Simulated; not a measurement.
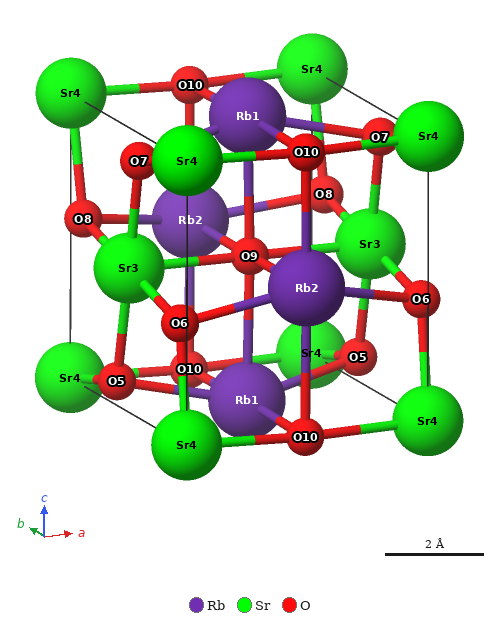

The input geometry (ball-and-stick view of the cell of the calculation, set on other vectors, seen slightly off an axis; atoms are numbered from 1 in the order of the input).

## RbSrO3: geometry relaxation (part 1 of 3)

RbSrO3 (P1, 10 atoms in the cell), computed with DFT PBE, scalar-relativistic, plane waves, PAW.

The structure was made by a generator, so it may or may not be a known phase. The run did not end well. Figures and captions count atoms from 1; the log counts them from 0 in places.

### What the program printed
```
Engine: dft, aarch64-unknown-linux-gnu
Pseudopotentials: kind: paw
Pseudopotential: Rb, paw, valence charge 9, recommended cutoff 420 eV (normal), Rb.paw
Pseudopotential: Sr, paw, valence charge 10, recommended cutoff 420 eV (normal), Sr.paw
Pseudopotential: O, paw, valence charge 6, recommended cutoff 420 eV (normal), O.paw
Functional definition: PBE
  parameter kappa = 0.804
  parameter beta = 0.06672455060314922
  exchange = pbe_x(kappa = kappa, mu = beta*pi^2/3)
  correlation = pbe_c(beta = beta)
Crystal: 10 atoms, lattice volume = 193.182 Å³
Basis set: ecut = 420 eV, 3757 PW (Γ), exchange–correlation on 72×90×80 points (8 copies of the dense FFT grid, shifted against one another)
Bands: 48, of which v1, the nominal top of the filled ones, is band 37 counted from 1 (36 counted from 0)
Symmetry: 1 space group operations
Space group: P1 (ITA 1), of the structure as read, at distance tolerance 5.8e-5 Å
Magnetic group: BNS 1.1 (UNI 1), of the structure as read, at distance tolerance 5.8e-5 Å
k-points: 36 of 64 (time reversal used)
Non-local potential: Rb, projectors of the file, l = 0: 3, l = 1: 2, l = 2: 2
Non-local potential: Sr, projectors of the file, l = 0: 3, l = 1: 2, l = 2: 2
Non-local potential: O, projectors of the file, l = 0: 2, l = 1: 2, l = 2: 1
PAW form: soft (Blöchl's): semilocal exchange-correlation on the pseudo side does not see the compensation charge
PAW one-centre angular grid: Rb, 110 points (default); XC on 64 Gauss nodes
PAW one-centre angular grid: Sr, 110 points (default); XC on 64 Gauss nodes
PAW one-centre angular grid: O, 110 points (default); XC on 64 Gauss nodes
Initial density: superposition of atomic densities (chi_scale 0.1, normalization cell, long waves kept (reshape's long-wave potential 0.02 eV rms))
Starting moments: Σ|m| = 1.92 μB on 6 of 10 sites
Initial wavefunctions: pseudopotential atomic-orbital guess
Functional: x = pbe(κ = 0.804, μ = 0.2195149727645171), c = pbe(β = 0.06672455060314922)
SCF iter   1: F=—  HF=-17035.287576 eV  |F-HF|=—  |Δ(HF+E_count)|=         —  Δρ=6.39e-2 (↑6.12e-2 ↓6.39e-2)  dr2=4.14e1  dr2_m=5.13e-1  M=0.711 μB ∫|m|=1.047 μB  β_m=0.30  ethr=3.10e-3  ⟨swp⟩=9.9  Hψ=19390  notcnv=0
preconditioner: auto → Kerker (q_TF=auto, 2.325 Å⁻¹)  [metal: Δε(μ)=0.009 eV  Ē_g=13.460 eV  σ=0.200 eV  W_gap=0.03  n_scr=30 (ndim 8)  ℏωp=21.7 eV  f_vac=0.000  D(μ)=7.44/eV (n_scr^D=72)]
spin=Collinear: Kerker preconditioning applied to the charge; magnetization (m = ρ↑ − ρ↓) channel mixes plain (no charge-response kernel on spin).
SCF iter   2: F=—  HF=-17029.217114 eV  |F-HF|=—  |Δ(HF+E_count)|=    6.07e0  Δρ=3.87e-2 (↑3.67e-2 ↓3.87e-2)  dr2=1.37e1  dr2_m=1.02e-1  M=1.286 μB ∫|m|=1.433 μB  β_m=0.30  ethr=3.10e-3  ⟨swp⟩=4.6  Hψ=8129  notcnv=0  defer=274
SCF iter   3: F=—  HF=-17027.705811 eV  |F-HF|=—  |Δ(HF+E_count)|=    1.51e0  Δρ=3.10e-2 (↑2.46e-2 ↓3.10e-2)  dr2=6.12e0  dr2_m=1.09e-1  M=1.612 μB ∫|m|=1.711 μB  β_m=0.30  ethr=3.10e-3  ⟨swp⟩=3.5  Hψ=7114  notcnv=0  defer=263
SCF iter   4: F=—  HF=-17026.705237 eV  |F-HF|=—  |Δ(HF+E_count)|=    1.00e0  Δρ=2.56e-2 (↑1.72e-2 ↓2.56e-2)  dr2=2.51e0  dr2_m=2.06e-1  M=1.964 μB ∫|m|=2.030 μB  β_m=0.30  ethr=3.10e-3  ⟨swp⟩=3.5  Hψ=5658  notcnv=0  defer=275
SCF iter   5: F=—  HF=-17026.619700 eV  |F-HF|=—  |Δ(HF+E_count)|=   8.55e-2  Δρ=2.74e-2 (↑1.20e-2 ↓2.74e-2)  dr2=4.36e0  dr2_m=2.43e-1  M=1.770 μB ∫|m|=1.885 μB  β_m=0.30  ethr=3.10e-3  ⟨swp⟩=2.0  Hψ=4472  notcnv=0  defer=275
SCF iter   6: F=—  HF=-17026.347739 eV  |F-HF|=—  |Δ(HF+E_count)|=   2.72e-1  Δρ=2.41e-2 (↑1.10e-2 ↓2.41e-2)  dr2=4.03e0  dr2_m=1.06e-1  M=1.699 μB ∫|m|=1.801 μB  β_m=0.30  ethr=3.10e-3  ⟨swp⟩=3.1  Hψ=4552  notcnv=0  defer=278
SCF iter   7: F=—  HF=-17026.321821 eV  |F-HF|=—  |Δ(HF+E_count)|=   2.59e-2  Δρ=2.81e-2 (↑8.45e-3 ↓2.81e-2)  dr2=2.54e0  dr2_m=3.42e-1  M=1.998 μB ∫|m|=2.094 μB  β_m=0.30  ethr=3.10e-3  ⟨swp⟩=2.4  Hψ=4240  notcnv=0  defer=281
SCF iter   8: F=—  HF=-17026.228001 eV  |F-HF|=—  |Δ(HF+E_count)|=   9.38e-2  Δρ=1.66e-2 (↑5.19e-3 ↓1.66e-2)  dr2=6.95e-1  dr2_m=1.61e-1  M=1.956 μB ∫|m|=2.041 μB  β_m=0.30  ethr=3.10e-3  ⟨swp⟩=2.0  Hψ=4008  notcnv=0  defer=279
SCF iter   9: F=—  HF=-17026.265436 eV  |F-HF|=—  |Δ(HF+E_count)|=   3.74e-2  Δρ=1.36e-2 (↑3.66e-3 ↓1.36e-2)  dr2=7.63e-1  dr2_m=7.91e-2  M=1.974 μB ∫|m|=2.057 μB  β_m=0.30  ethr=9.39e-4  ⟨swp⟩=1.2  Hψ=3532  notcnv=0  defer=279
SCF iter  10: F=—  HF=-17026.261431 eV  |F-HF|=—  |Δ(HF+E_count)|=   4.00e-3  Δρ=4.67e-3 (↑3.04e-3 ↓4.67e-3)  dr2=4.00e-2  dr2_m=2.20e-2  M=1.955 μB ∫|m|=2.038 μB  β_m=0.30  ethr=9.39e-4  ⟨swp⟩=1.0  Hψ=3484  notcnv=0  defer=279
Mixer restart at iter 10: flushing history
spin-set hold released at iteration 10 (site moments contracting): the magnetisation degrees of freedom join the quasi-Newton model from the next iteration; the mixer history was flushed
SCF iter  11: F=—  HF=-17026.269881 eV  |F-HF|=—  |Δ(HF+E_count)|=   8.45e-3  Δρ=7.54e-3 (↑2.48e-3 ↓7.54e-3)  dr2=1.34e-1  dr2_m=3.67e-2  M=1.928 μB ∫|m|=2.019 μB  β_m=0.30  ethr=5.41e-5  ⟨swp⟩=1.9  Hψ=3668  notcnv=0  defer=279
SCF iter  12: F=—  HF=-17026.274940 eV  |F-HF|=—  |Δ(HF+E_count)|=   5.06e-3  Δρ=6.14e-3 (↑2.43e-3 ↓6.14e-3)  dr2=1.93e-1  dr2_m=1.30e-2  M=1.952 μB ∫|m|=2.041 μB  β_m=0.15  ethr=5.41e-5  ⟨swp⟩=2.0  Hψ=4473  notcnv=0  defer=279
SCF iter  13: F=—  HF=-17026.272396 eV  |F-HF|=—  |Δ(HF+E_count)|=   2.54e-3  Δρ=4.23e-3 (↑1.66e-3 ↓4.23e-3)  dr2=2.87e-2  dr2_m=1.46e-2  M=1.949 μB ∫|m|=2.041 μB  β_m=0.02  ethr=5.41e-5  ⟨swp⟩=1.2  Hψ=3643  notcnv=0  defer=279
SCF iter  14: F=—  HF=-17026.272832 eV  |F-HF|=—  |Δ(HF+E_count)|=   4.36e-4  Δρ=2.26e-3 (↑1.67e-3 ↓2.26e-3)  dr2=3.25e-3  dr2_m=6.01e-3  M=1.943 μB ∫|m|=2.036 μB  β_m=0.08  ethr=3.87e-5  ⟨swp⟩=1.0  Hψ=3214  notcnv=0  defer=277
SCF iter  15: F=—  HF=-17026.275271 eV  |F-HF|=—  |Δ(HF+E_count)|=   2.44e-3  Δρ=1.58e-3 (↑1.26e-3 ↓1.58e-3)  dr2=2.21e-3  dr2_m=2.78e-3  M=1.942 μB ∫|m|=2.037 μB  β_m=0.44  ethr=4.39e-6  ⟨swp⟩=1.5  Hψ=4167  notcnv=0  defer=277
SCF iter  16: F=—  HF=-17026.278197 eV  |F-HF|=—  |Δ(HF+E_count)|=   2.93e-3  Δρ=6.19e-4 (↑1.97e-4 ↓6.19e-4)  dr2=7.07e-4  dr2_m=1.92e-4  M=1.942 μB ∫|m|=2.042 μB  β_m=0.72  ethr=2.99e-6  ⟨swp⟩=2.2  Hψ=5366  notcnv=0  defer=277
SCF iter  17: F=—  HF=-17026.278468 eV  |F-HF|=—  |Δ(HF+E_count)|=   2.72e-4  Δρ=8.08e-4 (↑2.08e-4 ↓8.08e-4)  dr2=2.09e-3  dr2_m=2.36e-4  M=1.944 μB ∫|m|=2.044 μB  β_m=0.72  ethr=9.56e-7  ⟨swp⟩=2.0  Hψ=5002  notcnv=0  defer=277  recentre
SCF iter  18: F=—  HF=-17026.278462 eV  |F-HF|=—  |Δ(HF+E_count)|=   6.22e-6  Δρ=6.48e-4 (↑1.53e-4 ↓6.48e-4)  dr2=1.33e-3  dr2_m=1.64e-4  M=1.940 μB ∫|m|=2.040 μB  β_m=0.70  ethr=9.56e-7  ⟨swp⟩=2.0  Hψ=4750  notcnv=0  defer=277
SCF iter  19: F=—  HF=-17026.278539 eV  |F-HF|=—  |Δ(HF+E_count)|=   7.68e-5  Δρ=2.96e-4 (↑8.59e-5 ↓2.96e-4)  dr2=3.28e-4  dr2_m=3.96e-5  M=1.940 μB ∫|m|=2.040 μB  β_m=0.92  ethr=9.56e-7  ⟨swp⟩=2.0  Hψ=5385  notcnv=0  defer=277
SCF iter  20: F=—  HF=-17026.278553 eV  |F-HF|=—  |Δ(HF+E_count)|=   1.47e-5  Δρ=2.24e-4 (↑1.08e-4 ↓2.24e-4)  dr2=2.34e-4  dr2_m=1.39e-5  M=1.941 μB ∫|m|=2.041 μB  β_m=0.81  ethr=4.44e-7  ⟨swp⟩=2.0  Hψ=4926  notcnv=0  defer=277
SCF iter  21: F=—  HF=-17026.278564 eV  |F-HF|=—  |Δ(HF+E_count)|=   1.03e-5  Δρ=2.70e-4 (↑1.22e-4 ↓2.70e-4)  dr2=3.24e-4  dr2_m=1.97e-5  M=1.942 μB ∫|m|=2.042 μB  β_m=0.61  ethr=3.16e-7  ⟨swp⟩=2.0  Hψ=5530  notcnv=0  defer=277
SCF iter  22: F=—  HF=-17026.278545 eV  |F-HF|=—  |Δ(HF+E_count)|=   1.83e-5  Δρ=1.65e-4 (↑5.33e-5 ↓1.65e-4)  dr2=1.10e-4  dr2_m=1.03e-5  M=1.941 μB ∫|m|=2.041 μB  β_m=0.80  ethr=3.16e-7  ⟨swp⟩=1.4  Hψ=3206  notcnv=0  defer=277
SCF iter  23: F=—  HF=-17026.278538 eV  |F-HF|=—  |Δ(HF+E_count)|=   7.92e-6  Δρ=9.53e-5 (↑2.21e-5 ↓9.53e-5)  dr2=2.56e-5  dr2_m=3.67e-6  M=1.942 μB ∫|m|=2.042 μB  β_m=0.90  ethr=1.48e-7  ⟨swp⟩=1.0  Hψ=3194  notcnv=0  defer=277
SCF iter  24: F=—  HF=-17026.278518 eV  |F-HF|=—  |Δ(HF+E_count)|=   1.97e-5  Δρ=7.02e-5 (↑1.35e-5 ↓7.02e-5)  dr2=1.42e-5  dr2_m=2.02e-6  M=1.941 μB ∫|m|=2.041 μB  β_m=0.95  ethr=3.47e-8  ⟨swp⟩=2.0  Hψ=5368  notcnv=0  defer=277
SCF iter  25: F=—  HF=-17026.278522 eV  |F-HF|=—  |Δ(HF+E_count)|=   3.75e-6  Δρ=1.32e-4 (↑2.22e-5 ↓1.32e-4)  dr2=6.54e-5  dr2_m=6.43e-6  M=1.941 μB ∫|m|=2.041 μB  β_m=0.67  ethr=1.91e-8  ⟨swp⟩=2.0  Hψ=5100  notcnv=0  defer=277  recentre
SCF iter  26: F=—  HF=-17026.278520 eV  |F-HF|=—  |Δ(HF+E_count)|=   1.58e-6  Δρ=5.35e-5 (↑1.42e-5 ↓5.35e-5)  dr2=1.15e-5  dr2_m=9.59e-7  M=1.941 μB ∫|m|=2.041 μB  β_m=0.70  ethr=1.91e-8  ⟨swp⟩=2.0  Hψ=4571  notcnv=0  defer=277
SCF iter  27: F=—  HF=-17026.278520 eV  |F-HF|=—  |Δ(HF+E_count)|=   9.27e-8  Δρ=2.11e-5 (↑6.70e-6 ↓2.11e-5)  dr2=1.75e-6  dr2_m=1.69e-7  M=1.941 μB ∫|m|=2.041 μB  β_m=0.85  ethr=1.56e-8  ⟨swp⟩=1.7  Hψ=4209  notcnv=0  defer=277
SCF iter  28: F=—  HF=-17026.278520 eV  |F-HF|=—  |Δ(HF+E_count)|=   9.46e-8  Δρ=1.76e-5 (↑5.69e-6 ↓1.76e-5)  dr2=1.36e-6  dr2_m=1.06e-7  M=1.941 μB ∫|m|=2.041 μB  β_m=0.92  ethr=2.37e-9  ⟨swp⟩=2.0  Hψ=4441  notcnv=0  defer=277
SCF iter  29: F=—  HF=-17026.278520 eV  |F-HF|=—  |Δ(HF+E_count)|=   1.74e-7  Δρ=1.56e-5 (↑8.61e-6 ↓1.56e-5)  dr2=7.29e-7  dr2_m=7.77e-8  M=1.941 μB ∫|m|=2.041 μB  β_m=0.83  ethr=1.83e-9  ⟨swp⟩=2.0  Hψ=4738  notcnv=0  defer=277
SCF iter  30: F=—  HF=-17026.278520 eV  |F-HF|=—  |Δ(HF+E_count)|=   2.95e-9  Δρ=1.39e-5 (↑5.71e-6 ↓1.39e-5)  dr2=5.02e-7  dr2_m=6.77e-8  M=1.941 μB ∫|m|=2.041 μB  β_m=0.82  ethr=9.84e-10  ⟨swp⟩=2.0  Hψ=4846  notcnv=0  defer=277
SCF iter  31: F=—  HF=-17026.278520 eV  |F-HF|=—  |Δ(HF+E_count)|=   6.37e-8  Δρ=1.32e-5 (↑5.28e-6 ↓1.32e-5)  dr2=5.23e-7  dr2_m=6.28e-8  M=1.941 μB ∫|m|=2.041 μB  β_m=0.80  ethr=6.79e-10  ⟨swp⟩=2.0  Hψ=5563  notcnv=0  defer=277
SCF iter  32: F=—  HF=-17026.278520 eV  |F-HF|=—  |Δ(HF+E_count)|=   6.17e-8  Δρ=1.81e-5 (↑4.10e-6 ↓1.81e-5)  dr2=1.38e-6  dr2_m=1.02e-7  M=1.941 μB ∫|m|=2.041 μB  β_m=0.66  ethr=6.79e-10  ⟨swp⟩=2.0  Hψ=5319  notcnv=0  defer=277  recentre
SCF iter  33: F=—  HF=-17026.278520 eV  |F-HF|=—  |Δ(HF+E_count)|=   1.09e-7  Δρ=3.71e-5 (↑4.76e-6 ↓3.71e-5)  dr2=5.22e-6  dr2_m=5.20e-7  M=1.941 μB ∫|m|=2.041 μB  β_m=0.40  ethr=6.79e-10  ⟨swp⟩=2.0  Hψ=5301  notcnv=0  defer=277
SCF iter  34: F=—  HF=-17026.278520 eV  |F-HF|=—  |Δ(HF+E_count)|=   1.16e-7  Δρ=1.83e-5 (↑3.40e-6 ↓1.83e-5)  dr2=1.30e-6  dr2_m=1.16e-7  M=1.941 μB ∫|m|=2.041 μB  β_m=0.29  ethr=6.79e-10  ⟨swp⟩=2.0  Hψ=4675  notcnv=0  defer=277
iter 35 did not close the SCF: its close was put off for a magnetic moment that had not settled (scf_convergence_deferred on its scf_iter line)
SCF iter  35: F=-17026.278520 eV  HF=-17026.278520 eV  |F-HF|=3.64e-8  |Δ(HF+E_count)|=   5.33e-8  Δρ=5.00e-6 (↑1.42e-6 ↓5.00e-6)  dr2=7.30e-8  dr2_m=1.12e-8  M=1.941 μB ∫|m|=2.041 μB  β_m=0.65  ethr=1.35e-10  ⟨swp⟩=14.7  Hψ=17487  notcnv=0
iter 36 did not close the SCF: its close was put off for a magnetic moment that had not settled (scf_convergence_deferred on its scf_iter line)
SCF iter  36: F=-17026.278520 eV  HF=-17026.278520 eV  |F-HF|=2.20e-8  |Δ(HF+E_count)|=   1.19e-8  Δρ=4.50e-6 (↑1.08e-6 ↓4.50e-6)  dr2=4.58e-8  dr2_m=9.32e-9  M=1.941 μB ∫|m|=2.041 μB  β_m=0.82  ethr=9.86e-11  ⟨swp⟩=2.0  Hψ=9326  notcnv=0
iter 37 did not close the SCF: its close was put off for a magnetic moment that had not settled (scf_convergence_deferred on its scf_iter line)
SCF iter  37: F=-17026.278520 eV  HF=-17026.278520 eV  |F-HF|=4.48e-8  |Δ(HF+E_count)|=   1.81e-8  Δρ=3.78e-6 (↑1.50e-6 ↓3.78e-6)  dr2=5.59e-8  dr2_m=5.13e-9  M=1.941 μB ∫|m|=2.041 μB  β_m=0.77  ethr=6.19e-11  ⟨swp⟩=2.1  Hψ=10530  notcnv=0
SCF iter  38: F=-17026.278520 eV  HF=-17026.278520 eV  |F-HF|=1.26e-8  |Δ(HF+E_count)|=  1.38e-10  Δρ=1.66e-6 (↑1.07e-6 ↓1.66e-6)  dr2=1.63e-8  dr2_m=5.86e-10  M=1.941 μB ∫|m|=2.041 μB  ethr=6.19e-11  ⟨swp⟩=2.0  Hψ=10359  notcnv=0
SCF 1 converged in 38 iterations: F = -17026.278520 eV  dr2 = 1.63e-8
  greatest PAW one-centre occupation: 0.987 electrons in one spin orbital (limit 2), on the Sr atom at site 2 (counted from 0), in its partial waves of l = 0
relax step   1: F+E_penalty+E_count = -17026.27852020 eV  Δ(F+E_penalty+E_count) = +0.000e0 eV  max|allowed force component| = 1.849e0 eV/Å  Δτ_max = 0.0000 Å  P = -0.911 GPa  Ω = 193.182 Å³  (38 SCF iters, dr2 threshold 1.00e-7 eV, accepted)
Crystal: 10 atoms, lattice volume = 194.875 Å³
Basis set: ecut = 420 eV, 3791 PW (Γ), exchange–correlation on 72×90×80 points (8 copies of the dense FFT grid, shifted against one another)
Initial density: handed on by an earlier stage of this run
Starting moments: Σ|m| = 1.92 μB on 6 of 10 sites; this step starts from the density that it was given
Initial wavefunctions: those handed on with the density
iter 1 solved again at ethr=1.31e-3 eV; its pass at ethr=3.10e-3 eV (dr2=9.68e-1 eV) is discarded
```

Time and hardware: the PBE cell relaxation behind this (10 atoms in its input) was stopped at its time limit after 9.4 min of wall time on one thread of Arm Neoverse V2, with a peak memory of 0.7 GiB. The command was `dft run input.yaml --threads 1 --pin off --max-ram 2560MiB --backend cpu --events-out ev --progress --plain --runs-dir out`. The host was shared, and the program was a development build.
